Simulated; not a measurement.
# Run report: La8N, geometry relaxation (part 1 of 2)

System: La8N (slab, 9 atoms in the cell).
Method: DFT PBE, scalar-relativistic, plane waves, PAW, no spin polarisation.

The input holds or restrains some coordinates. Forces given for the steps count only the free coordinates. It belongs to a series of runs on one base structure; here: N over the place (2/4, 1/4) of the surface cell, its height relaxed.

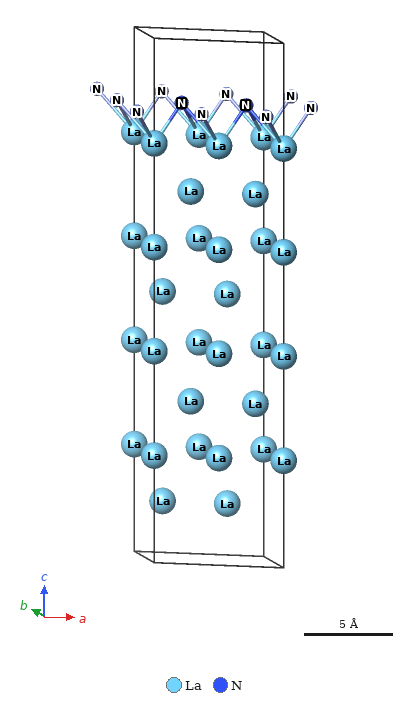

Figure 1. The starting structure (ball-and-stick view of the 2 × 1 repeat of the cell, with the vacuum cut short, seen slightly off an axis; neighbours outside the cell are drawn fainter). An atom can appear more than once, as a periodic image.

### Input
```yaml
crystal:
  lattice:
    - [3.7687883828, 0.0, 0.0]
    - [-1.8843941914, 3.263866481, 0.0]
    - [0.0, 0.0, 40.1347900843]
  atoms:
    - { symbol: La, position: [0.3333333333, 0.6666666667, 0.2117863325] }
    - { symbol: La, position: [0.0, 0.0, 0.2870142263] }
    - { symbol: La, position: [0.6666666667, 0.3333333333, 0.3622421202] }
    - { symbol: La, position: [0.0, 0.0, 0.437470014] }
    - { symbol: La, position: [0.3333333333, 0.6666666667, 0.513808407] }
    - { symbol: La, position: [0.0, 0.0, 0.587415239] }
    - { symbol: La, position: [0.6666666667, 0.3333333333, 0.6646398827] }
    - { symbol: La, position: [0.0, 0.0, 0.7369956363] }
    - { symbol: "N", position: [0.5, 0.25, 0.7933058848] }
basis:
  ecutwfc: 420
kpoints:
  mp_grid: { grid: [9, 9, 1] }
hamiltonian:
  xc: pbe
scf:
  occupations: { method: gaussian, width: 0.1 }
output:
  forces: true
  eigenvalues: true
  write_density: true
  write_potential: true
  elf: true
  volumetric_format: npy
relax:
  adjacent_minimum: "off"
  f_tol: 0.02
  max_steps: 25
  constraints: [{ sites: [0, 1, 2, 3, 4, 5, 6, 7] }, { site: 8, fix: xy }]
efield:
  axis: 3
  dipole_correction: true
  ramp_width: 0.04
```

Run on 4 threads of Arm Neoverse V2, 24 GiB of memory available, shared host.

Launch command:
```bash
dft run input.yaml --threads 4 --pin off --max-ram 10240MiB --backend cpu --events-out ev --progress --plain --runs-dir out
```

### The program's output
```
Engine: dft, aarch64-unknown-linux-gnu
Pseudopotentials: kind: paw
Pseudopotential: La, paw, valence charge 11, recommended cutoff 420 eV (normal), La.paw
Pseudopotential: N, paw, valence charge 5, recommended cutoff 420 eV (normal), N.paw
Functional definition: PBE
  parameter kappa = 0.804
  parameter beta = 0.06672455060314922
  exchange = pbe_x(kappa = kappa, mu = beta*pi^2/3)
  correlation = pbe_c(beta = beta)
Crystal: 9 atoms, lattice volume = 493.691 Å³
Basis set: ecut = 420 eV, 9699 PW (Γ), exchange–correlation on 54×54×540 points (8 copies of the dense FFT grid, shifted against one another)
Bands: 56, of which v1, the nominal top of the filled ones, is band 47 counted from 1 (46 counted from 0)
Symmetry: 2 space group operations
Space group: Cm (ITA 8), of the structure as read, at distance tolerance 7.9e-5 Å
k-points: 25 of 81 (time reversal used)
Non-local potential: La, projectors of the file, l = 0: 3, l = 1: 2, l = 2: 2, l = 3: 3
Non-local potential: N, projectors of the file, l = 0: 2, l = 1: 2, l = 2: 1
PAW form: soft (Blöchl's): semilocal exchange-correlation on the pseudo side does not see the compensation charge
PAW one-centre angular grid: La, 590 points (default); XC on 64 Gauss nodes
PAW one-centre angular grid: N, 110 points (default); XC on 64 Gauss nodes
Initial density: superposition of atomic densities (neutral atoms: chi_scale 0, normalization atom), corrected by the library's trained network
Initial wavefunctions: pseudopotential atomic-orbital guess
Functional: x = pbe(κ = 0.804, μ = 0.2195149727645171), c = pbe(β = 0.06672455060314922)
SCF iter   1: F=—  HF=-50380.293304 eV  |F-HF|=—  |Δ(HF+E_count)|=         —  Δρ=3.14e-2  dr2=1.25e2  ethr=1.77e-3  p=-0.374 e·Å  D=-1.37e-1 V/Å  ΔV_dip=5.50 eV  dr2_dipole=1.77e2  V_vac-E_F(+/−)=8.13/2.64 eV  ⟨swp⟩=8.3  Hψ=7961  notcnv=0
efield: sawtooth ramp at fractional position 0.9825 (placed from the atoms, in the widest stretch of the axis that holds none; the zero of the levels goes with the place), width 0.0400; the density the first Hamiltonian is built on has a dipole p = -0.374 e·Å; the dipole correction subtracts the counter field D = -1.37e-1 V/Å, which shifts the + side's vacuum level by +5.50 eV against the − side's; the planar-averaged density in the ramp window peaks in size at 5.7e-5 e/Å³
preconditioner: auto → LDOS  [metal: Δε(μ)=0.007 eV  Ē_g=11.401 eV  σ=0.100 eV  W_gap=0.04  n_scr=80 (ndim 8)  ℏωp=14.7 eV  f_vac=0.332  D(μ)=17.89/eV (n_scr^D=158)  β→1.0]
SCF iter   2: F=—  HF=-50379.721846 eV  |F-HF|=—  |Δ(HF+E_count)|=   5.71e-1  Δρ=1.01e-2  dr2=1.01e0  ethr=1.77e-3  p=-0.311 e·Å  D=-1.14e-1 V/Å  ΔV_dip=4.57 eV  dr2_dipole=1.03e0  V_vac-E_F(+/−)=7.92/3.34 eV  ⟨swp⟩=4.0  Hψ=2191  notcnv=0  defer=27
SCF iter   3: F=—  HF=-50379.740474 eV  |F-HF|=—  |Δ(HF+E_count)|=   1.86e-2  Δρ=4.46e-3  dr2=1.05e0  ethr=1.09e-3  p=-0.313 e·Å  D=-1.15e-1 V/Å  ΔV_dip=4.60 eV  dr2_dipole=1.34e0  V_vac-E_F(+/−)=7.85/3.25 eV  ⟨swp⟩=3.2  Hψ=1721  notcnv=0  defer=26
SCF iter   4: F=—  HF=-50379.748015 eV  |F-HF|=—  |Δ(HF+E_count)|=   7.54e-3  Δρ=7.80e-4  dr2=2.01e-2  ethr=1.09e-3  p=-0.319 e·Å  D=-1.17e-1 V/Å  ΔV_dip=4.70 eV  dr2_dipole=1.30e-2  V_vac-E_F(+/−)=7.86/3.16 eV  ⟨swp⟩=1.4  Hψ=1403  notcnv=0  defer=25
SCF iter   5: F=—  HF=-50379.749550 eV  |F-HF|=—  |Δ(HF+E_count)|=   1.53e-3  Δρ=4.64e-4  dr2=1.50e-3  ethr=2.16e-5  p=-0.322 e·Å  D=-1.18e-1 V/Å  ΔV_dip=4.73 eV  dr2_dipole=1.76e-4  V_vac-E_F(+/−)=7.85/3.12 eV  ⟨swp⟩=2.1  Hψ=1592  notcnv=0  defer=26
SCF iter   6: F=—  HF=-50379.749795 eV  |F-HF|=—  |Δ(HF+E_count)|=   2.45e-4  Δρ=1.82e-4  dr2=5.67e-4  ethr=1.61e-6  p=-0.323 e·Å  D=-1.18e-1 V/Å  ΔV_dip=4.75 eV  dr2_dipole=2.02e-4  V_vac-E_F(+/−)=7.84/3.10 eV  ⟨swp⟩=2.8  Hψ=1957  notcnv=0  defer=26
SCF iter   7: F=—  HF=-50379.749788 eV  |F-HF|=—  |Δ(HF+E_count)|=   7.09e-6  Δρ=5.92e-5  dr2=2.61e-5  ethr=6.09e-7  p=-0.323 e·Å  D=-1.18e-1 V/Å  ΔV_dip=4.76 eV  dr2_dipole=4.91e-7  V_vac-E_F(+/−)=7.84/3.09 eV  ⟨swp⟩=1.4  Hψ=1531  notcnv=0  defer=25
iter 8 did not close the SCF: its close was put off until two iterations running show no level that it waits for move by more than its bar (scf_convergence_deferred on its scf_iter line)
SCF iter   8: F=-50379.749794 eV  HF=-50379.749797 eV  |F-HF|=2.94e-6  |Δ(HF+E_count)|=   9.34e-6  Δρ=1.42e-5  dr2=4.65e-6  ethr=1.08e-8  p=-0.324 e·Å  D=-1.19e-1 V/Å  ΔV_dip=4.76 eV  dr2_dipole=5.09e-7  V_vac-E_F(+/−)=7.84/3.08 eV  ⟨swp⟩=39.4  Hψ=21219  notcnv=0
SCF iter   9: F=-50379.749797 eV  HF=-50379.749798 eV  |F-HF|=5.98e-7  |Δ(HF+E_count)|=   6.13e-7  Δρ=1.18e-5  dr2=1.13e-6  ethr=5.00e-9  p=-0.324 e·Å  D=-1.19e-1 V/Å  ΔV_dip=4.76 eV  dr2_dipole=4.34e-10  V_vac-E_F(+/−)=7.84/3.07 eV  ⟨swp⟩=14.7  Hψ=13927  notcnv=0
SCF 1 converged in 9 iterations: F = -50379.749797 eV  dr2 = 1.13e-6
  greatest PAW one-centre occupation: 0.974 electrons in one spin orbital (limit 2), on the La atom at site 6 (counted from 0), in its partial waves of l = 0
relax step   1: F+E_penalty+E_count = -50379.74979706 eV  Δ(F+E_penalty+E_count) = +0.000e0 eV  max|allowed force component| = 3.199e0 eV/Å  Δτ_max = 0.0000 Å  (9 SCF iters, dr2 threshold 1.00e-5 eV, accepted)
Initial density: handed on by an earlier stage of this run
Initial wavefunctions: those handed on with the density
SCF iter   1: F=—  HF=-50380.635857 eV  |F-HF|=—  |Δ(HF+E_count)|=         —  Δρ=2.20e-2  dr2=3.09e1  ethr=3.10e-3  p=-0.324 e·Å  D=-1.19e-1 V/Å  ΔV_dip=4.76 eV  dr2_dipole=2.77e1  V_vac-E_F(+/−)=7.91/3.14 eV  ⟨swp⟩=2.4  Hψ=2429  notcnv=0  defer=11
efield: sawtooth ramp at fractional position 0.9825 (handed on by an earlier solve), width 0.0400; the density the first Hamiltonian is built on has a dipole p = -0.324 e·Å; the dipole correction subtracts the counter field D = -1.19e-1 V/Å, which shifts the + side's vacuum level by +4.76 eV against the − side's; the planar-averaged density in the ramp window peaks in size at 1.9e-6 e/Å³
preconditioner: auto → LDOS  [metal: Δε(μ)=0.003 eV  Ē_g=11.427 eV  σ=0.100 eV  W_gap=0.02  n_scr=80 (ndim 8)  ℏωp=14.7 eV  f_vac=0.336  D(μ)=15.28/eV (n_scr^D=132)  β→1.0]
SCF iter   2: F=—  HF=-50380.540185 eV  |F-HF|=—  |Δ(HF+E_count)|=   9.57e-2  Δρ=1.87e-2  dr2=1.84e1  ethr=3.10e-3  p=-0.341 e·Å  D=-1.25e-1 V/Å  ΔV_dip=5.02 eV  dr2_dipole=1.66e1  V_vac-E_F(+/−)=8.04/3.01 eV  ⟨swp⟩=2.9  Hψ=1851  notcnv=0  defer=33
SCF iter   3: F=—  HF=-50380.424802 eV  |F-HF|=—  |Δ(HF+E_count)|=   1.15e-1  Δρ=6.35e-3  dr2=1.80e0  ethr=3.10e-3  p=-0.332 e·Å  D=-1.22e-1 V/Å  ΔV_dip=4.88 eV  dr2_dipole=1.72e0  V_vac-E_F(+/−)=7.94/3.06 eV  ⟨swp⟩=1.4  Hψ=1373  notcnv=0  defer=33
SCF iter   4: F=—  HF=-50380.416654 eV  |F-HF|=—  |Δ(HF+E_count)|=   8.15e-3  Δρ=2.70e-3  dr2=1.15e-1  ethr=1.94e-3  p=-0.324 e·Å  D=-1.19e-1 V/Å  ΔV_dip=4.76 eV  dr2_dipole=9.47e-2  V_vac-E_F(+/−)=7.84/3.08 eV  ⟨swp⟩=1.1  Hψ=1376  notcnv=0  defer=34
SCF iter   5: F=—  HF=-50380.414525 eV  |F-HF|=—  |Δ(HF+E_count)|=   2.13e-3  Δρ=6.58e-4  dr2=1.16e-2  ethr=1.24e-4  p=-0.324 e·Å  D=-1.19e-1 V/Å  ΔV_dip=4.76 eV  dr2_dipole=7.54e-3  V_vac-E_F(+/−)=7.83/3.07 eV  ⟨swp⟩=1.9  Hψ=1446  notcnv=0  defer=34
SCF iter   6: F=—  HF=-50380.414292 eV  |F-HF|=—  |Δ(HF+E_count)|=   2.33e-4  Δρ=1.71e-4  dr2=1.02e-3  ethr=1.25e-5  p=-0.322 e·Å  D=-1.18e-1 V/Å  ΔV_dip=4.73 eV  dr2_dipole=6.03e-4  V_vac-E_F(+/−)=7.81/3.07 eV  ⟨swp⟩=2.0  Hψ=1645  notcnv=0  defer=32
SCF iter   7: F=-50380.414218 eV  HF=-50380.414260 eV  |F-HF|=4.19e-5  |Δ(HF+E_count)|=   3.12e-5  Δρ=2.94e-5  dr2=3.41e-5  ethr=1.08e-7  p=-0.322 e·Å  D=-1.18e-1 V/Å  ΔV_dip=4.73 eV  dr2_dipole=1.42e-5  V_vac-E_F(+/−)=7.80/3.07 eV  ⟨swp⟩=34.2  Hψ=20626  notcnv=0
SCF 2 converged in 7 iterations: F = -50380.414218 eV  dr2 = 3.41e-5
[... from here on the iterations of each SCF are left out, up to the last one ...]
  Residual-converged pass: ⟨swp⟩=1.4  Hψ=1530  notcnv=0  max |occ|·‖R‖ = 7.1e-9 eV (tolerance 1.0e-8 eV)  dr2=3.41e-5  dr2_onsite=1.41e-7  max |Δocc| = 4.4e-11
relax step   2: F+E_penalty+E_count = -50380.41421847 eV  Δ(F+E_penalty+E_count) = -6.644e-1 eV  max|allowed force component| = 3.603e0 eV/Å  Δτ_max = 0.1950 Å  (7 SCF iters, dr2 threshold 1.00e-4 eV, accepted)
efield: sawtooth ramp at fractional position 0.9825 (handed on by an earlier solve), width 0.0400; the density the first Hamiltonian is built on has a dipole p = -0.322 e·Å; the dipole correction subtracts the counter field D = -1.18e-1 V/Å, which shifts the + side's vacuum level by +4.73 eV against the − side's; the planar-averaged density in the ramp window peaks in size at 1.7e-6 e/Å³
preconditioner: auto → LDOS  [metal: Δε(μ)=0.002 eV  Ē_g=11.445 eV  σ=0.100 eV  W_gap=0.01  n_scr=80 (ndim 8)  ℏωp=14.7 eV  f_vac=0.340  D(μ)=14.84/eV (n_scr^D=130)  β→1.0]
SCF 3 converged in 9 iterations: F = -50381.147751 eV  dr2 = 2.04e-5
relax step   3: F+E_penalty+E_count = -50381.14775069 eV  Δ(F+E_penalty+E_count) = -7.335e-1 eV  max|allowed force component| = 3.895e0 eV/Å  Δτ_max = 0.1950 Å  (9 SCF iters, dr2 threshold 1.00e-4 eV, accepted)
efield: sawtooth ramp at fractional position 0.9825 (handed on by an earlier solve), width 0.0400; the density the first Hamiltonian is built on has a dipole p = -0.318 e·Å; the dipole correction subtracts the counter field D = -1.16e-1 V/Å, which shifts the + side's vacuum level by +4.67 eV against the − side's; the planar-averaged density in the ramp window peaks in size at 1.8e-6 e/Å³
preconditioner: auto → LDOS  [metal: Δε(μ)=0.006 eV  Ē_g=11.456 eV  σ=0.100 eV  W_gap=0.03  n_scr=80 (ndim 8)  ℏωp=14.7 eV  f_vac=0.345  D(μ)=15.03/eV (n_scr^D=130)  β→1.0]
SCF 4 converged in 9 iterations: F = -50381.920062 eV  dr2 = 4.97e-5
  Residual-converged pass: ⟨swp⟩=1.1  Hψ=1502  notcnv=0  max |occ|·‖R‖ = 7.1e-9 eV (tolerance 1.0e-8 eV)  dr2=4.97e-5  dr2_onsite=1.12e-7  max |Δocc| = 1.0e-10
relax step   4: F+E_penalty+E_count = -50381.92006181 eV  Δ(F+E_penalty+E_count) = -7.723e-1 eV  max|allowed force component| = 3.978e0 eV/Å  Δτ_max = 0.1950 Å  (9 SCF iters, dr2 threshold 1.00e-4 eV, accepted)
efield: sawtooth ramp at fractional position 0.9825 (handed on by an earlier solve), width 0.0400; the density the first Hamiltonian is built on has a dipole p = -0.311 e·Å; the dipole correction subtracts the counter field D = -1.14e-1 V/Å, which shifts the + side's vacuum level by +4.57 eV against the − side's; the planar-averaged density in the ramp window peaks in size at 1.8e-6 e/Å³
preconditioner: auto → LDOS  [metal: Δε(μ)=0.006 eV  Ē_g=11.466 eV  σ=0.100 eV  W_gap=0.04  n_scr=80 (ndim 8)  ℏωp=14.7 eV  f_vac=0.349  D(μ)=14.94/eV (n_scr^D=130)  β→1.0]
SCF 5 converged in 6 iterations: F = -50382.671717 eV  dr2 = 2.49e-5
relax step   5: F+E_penalty+E_count = -50382.67171701 eV  Δ(F+E_penalty+E_count) = -7.517e-1 eV  max|allowed force component| = 3.641e0 eV/Å  Δτ_max = 0.1950 Å  (6 SCF iters, dr2 threshold 1.00e-4 eV, accepted)
efield: sawtooth ramp at fractional position 0.9825 (handed on by an earlier solve), width 0.0400; the density the first Hamiltonian is built on has a dipole p = -0.297 e·Å; the dipole correction subtracts the counter field D = -1.09e-1 V/Å, which shifts the + side's vacuum level by +4.37 eV against the − side's; the planar-averaged density in the ramp window peaks in size at 1.7e-6 e/Å³
preconditioner: auto → LDOS  [metal: Δε(μ)=0.012 eV  Ē_g=11.487 eV  σ=0.100 eV  W_gap=0.07  n_scr=80 (ndim 8)  ℏωp=14.7 eV  f_vac=0.353  D(μ)=14.58/eV (n_scr^D=130)  β→1.0]
SCF 6 converged in 7 iterations: F = -50383.309376 eV  dr2 = 2.94e-6
  Residual-converged pass: ⟨swp⟩=1.0  Hψ=1500  notcnv=0  max |occ|·‖R‖ = 7.1e-9 eV (tolerance 1.0e-8 eV)  dr2=2.94e-6  dr2_onsite=3.82e-8  max |Δocc| = 1.2e-10
relax step   6: F+E_penalty+E_count = -50383.30937623 eV  Δ(F+E_penalty+E_count) = -6.377e-1 eV  max|allowed force component| = 2.822e0 eV/Å  Δτ_max = 0.1950 Å  (7 SCF iters, dr2 threshold 1.00e-4 eV, accepted)
efield: sawtooth ramp at fractional position 0.9825 (handed on by an earlier solve), width 0.0400; the density the first Hamiltonian is built on has a dipole p = -0.273 e·Å; the dipole correction subtracts the counter field D = -9.99e-2 V/Å, which shifts the + side's vacuum level by +4.01 eV against the − side's; the planar-averaged density in the ramp window peaks in size at 1.8e-6 e/Å³
preconditioner: auto → LDOS  [metal: Δε(μ)=0.008 eV  Ē_g=11.516 eV  σ=0.100 eV  W_gap=0.05  n_scr=80 (ndim 8)  ℏωp=14.7 eV  f_vac=0.356  D(μ)=14.10/eV (n_scr^D=118)  β→1.0]
SCF 7 converged in 6 iterations: F = -50383.740398 eV  dr2 = 2.52e-5
  Residual-converged pass: ⟨swp⟩=1.1  Hψ=1503  notcnv=0  max |occ|·‖R‖ = 7.1e-9 eV (tolerance 1.0e-8 eV)  dr2=2.52e-5  dr2_onsite=1.95e-7  max |Δocc| = 6.2e-11
relax step   7: F+E_penalty+E_count = -50383.74039803 eV  Δ(F+E_penalty+E_count) = -4.310e-1 eV  max|allowed force component| = 1.524e0 eV/Å  Δτ_max = 0.1950 Å  (6 SCF iters, dr2 threshold 1.00e-4 eV, accepted)
efield: sawtooth ramp at fractional position 0.9825 (handed on by an earlier solve), width 0.0400; the density the first Hamiltonian is built on has a dipole p = -0.237 e·Å; the dipole correction subtracts the counter field D = -8.67e-2 V/Å, which shifts the + side's vacuum level by +3.48 eV against the − side's; the planar-averaged density in the ramp window peaks in size at 1.8e-6 e/Å³
preconditioner: auto → LDOS  [metal: Δε(μ)=0.015 eV  Ē_g=11.513 eV  σ=0.100 eV  W_gap=0.08  n_scr=80 (ndim 8)  ℏωp=14.6 eV  f_vac=0.359  D(μ)=13.71/eV (n_scr^D=118)  β→1.0]
SCF 8 converged in 6 iterations: F = -50383.881337 eV  dr2 = 4.52e-5
  Residual-converged pass: ⟨swp⟩=1.1  Hψ=1503  notcnv=0  max |occ|·‖R‖ = 7.1e-9 eV (tolerance 1.0e-8 eV)  dr2=4.52e-5  dr2_onsite=3.29e-7  max |Δocc| = 1.2e-10
relax step   8: F+E_penalty+E_count = -50383.88133689 eV  Δ(F+E_penalty+E_count) = -1.409e-1 eV  max|allowed force component| = 8.374e-2 eV/Å  Δτ_max = 0.1916 Å  (6 SCF iters, dr2 threshold 1.00e-4 eV, accepted)
efield: sawtooth ramp at fractional position 0.9825 (handed on by an earlier solve), width 0.0400; the density the first Hamiltonian is built on has a dipole p = -0.188 e·Å; the dipole correction subtracts the counter field D = -6.88e-2 V/Å, which shifts the + side's vacuum level by +2.76 eV against the − side's; the planar-averaged density in the ramp window peaks in size at 1.8e-6 e/Å³
preconditioner: auto → LDOS  [metal: Δε(μ)=0.013 eV  Ē_g=11.502 eV  σ=0.100 eV  W_gap=0.08  n_scr=80 (ndim 8)  ℏωp=14.7 eV  f_vac=0.360  D(μ)=13.38/eV (n_scr^D=106)  β→1.0]
SCF 9 converged in 5 iterations: F = -50383.881785 eV  dr2 = 2.18e-7
relax step   9: F+E_penalty+E_count = -50383.88178502 eV  Δ(F+E_penalty+E_count) = -4.481e-4 eV  max|allowed force component| = 3.894e-3 eV/Å  Δτ_max = 0.0100 Å  (5 SCF iters, dr2 threshold 4.38e-7 eV, accepted)
iter 1 solved again at ethr=2.19e-10 eV; its pass at ethr=3.10e-3 eV (dr2=2.04e-7 eV) is discarded
SCF iter   1: F=—  HF=-50383.881725 eV  |F-HF|=—  |Δ(HF+E_count)|=         —  Δρ=3.51e-6  dr2=2.06e-7  ethr=2.19e-10  p=-0.191 e·Å  D=-6.99e-2 V/Å  ΔV_dip=2.81 eV  dr2_dipole=5.29e-8  V_vac-E_F(+/−)=5.88/3.07 eV  ⟨swp⟩=1.0  Hψ=3450  notcnv=0
efield: sawtooth ramp at fractional position 0.9825 (handed on by an earlier solve), width 0.0400; the density the first Hamiltonian is built on has a dipole p = -0.191 e·Å; the dipole correction subtracts the counter field D = -6.99e-2 V/Å, which shifts the + side's vacuum level by +2.81 eV against the − side's; the planar-averaged density in the ramp window peaks in size at 1.8e-6 e/Å³
preconditioner: auto → LDOS  [metal: Δε(μ)=0.014 eV  Ē_g=11.503 eV  σ=0.100 eV  W_gap=0.08  n_scr=80 (ndim 8)  ℏωp=14.7 eV  f_vac=0.360  D(μ)=13.39/eV (n_scr^D=118)  β→1.0]
SCF iter   2: F=-50383.881785 eV  HF=-50383.881785 eV  |F-HF|=5.72e-8  |Δ(HF+E_count)|=   6.04e-5  Δρ=1.59e-6  dr2=5.82e-8  ethr=1.08e-10  p=-0.191 e·Å  D=-6.99e-2 V/Å  ΔV_dip=2.81 eV  dr2_dipole=2.39e-8  V_vac-E_F(+/−)=5.88/3.07 eV  ⟨swp⟩=10.8  Hψ=12301  notcnv=0
SCF 10 converged in 2 iterations: F = -50383.881785 eV  dr2 = 5.82e-8
relax step  10: F+E_penalty+E_count = -50383.88178519 eV  Δ(F+E_penalty+E_count) = -1.760e-7 eV  max|allowed force component| = 3.746e-3 eV/Å  Δτ_max = 0.0000 Å  (2 SCF iters, accepted)
```

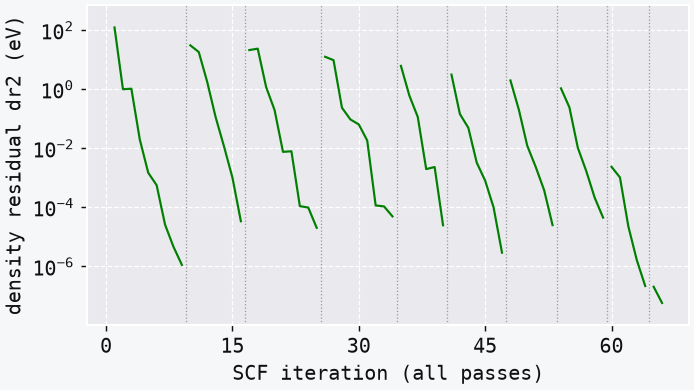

Figure 2. Convergence of the self-consistent field: density residual dr2 against the SCF iteration. The dotted lines part the SCF passes of the relaxation: geometry steps, rejected trials and re-solves on a re-selected basis. The 10 passes take 2 to 9 iterations each, 66 in all.

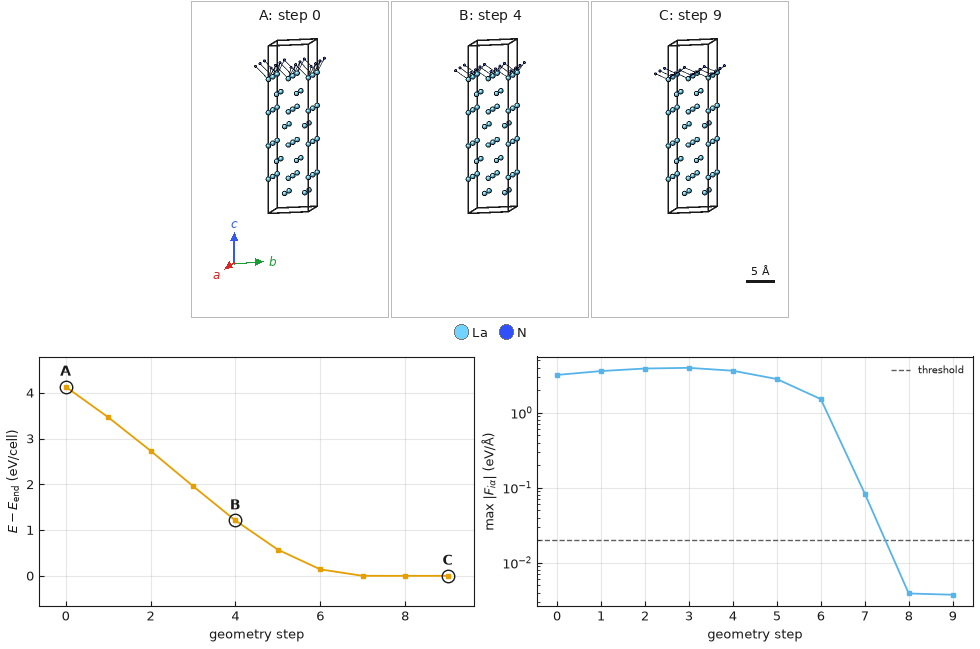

Figure 3. Frames of the restrained relaxation (ball-and-stick view of the 2 × 2 repeat of the cell, with the vacuum cut short, with bonded neighbours outside it, seen slightly off an axis) above the curves, on which the letters mark them (the first geometry is step 0 here and step 1 in the log).

Time and hardware: the PBE relaxation behind this (9 atoms in its input) took 5.1 min of wall time on 4 threads of Arm Neoverse V2. The machine was shared, so the time is rough. The program was a development build.
